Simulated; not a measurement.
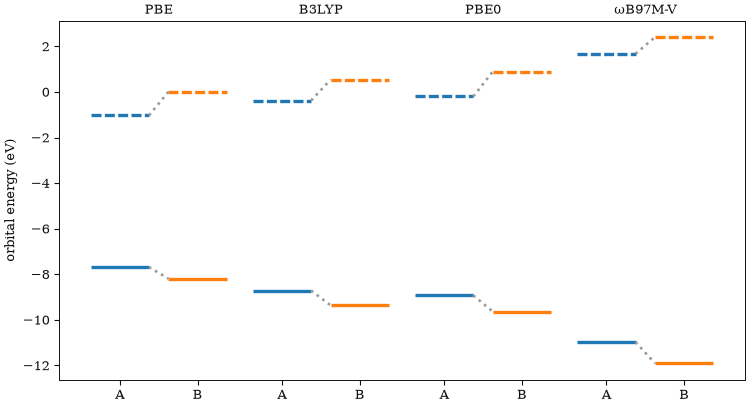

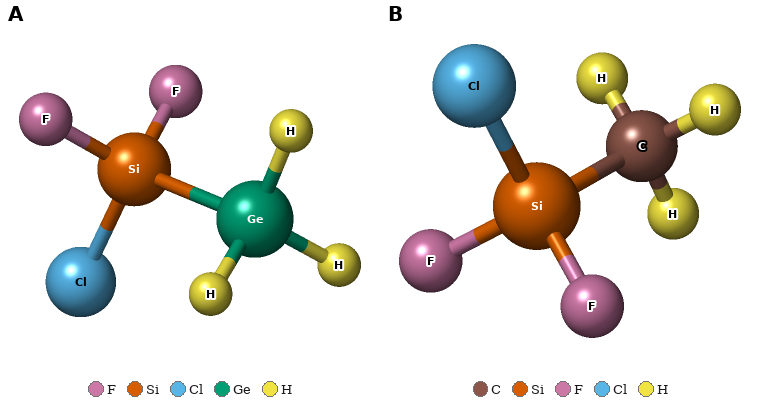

One change: A, GeSiH₃ClF₂ (SMILES F[Si](F)(Cl)[GeH3]), becomes B, CH₃ClF₂Si (SMILES C[Si](F)(F)Cl). GeH₃ on Si is replaced by CH₃. HOMO (solid) and LUMO (dashed) computed in def2-TZVPP at PBE0-D4/def2-TZVP geometries, both minima by their frequencies, gas phase. Empty levels above zero depend strongly on the basis.

What does the change do to HOMO and LUMO?

PBE: the HOMO falls by 0.51 eV, the LUMO rises by 1.04 eV, and the separation goes from 6.66 to 8.20 eV. B3LYP: the HOMO falls by 0.65 eV, the LUMO rises by 0.92 eV, and the separation goes from 8.34 to 9.91 eV. PBE0: the HOMO falls by 0.71 eV, the LUMO rises by 1.09 eV, and the separation goes from 8.73 to 10.54 eV. ωB97M-V: the HOMO falls by 0.93 eV, the LUMO rises by 0.73 eV, and the separation goes from 12.65 to 14.31 eV.

Do the functionals agree on the effect?

They agree on the direction for both levels; the HOMO shift lies between −0.93 and −0.51 eV and the LUMO shift between 0.73 and 1.09 eV, while the separations themselves differ by up to 6.1 eV between functionals.
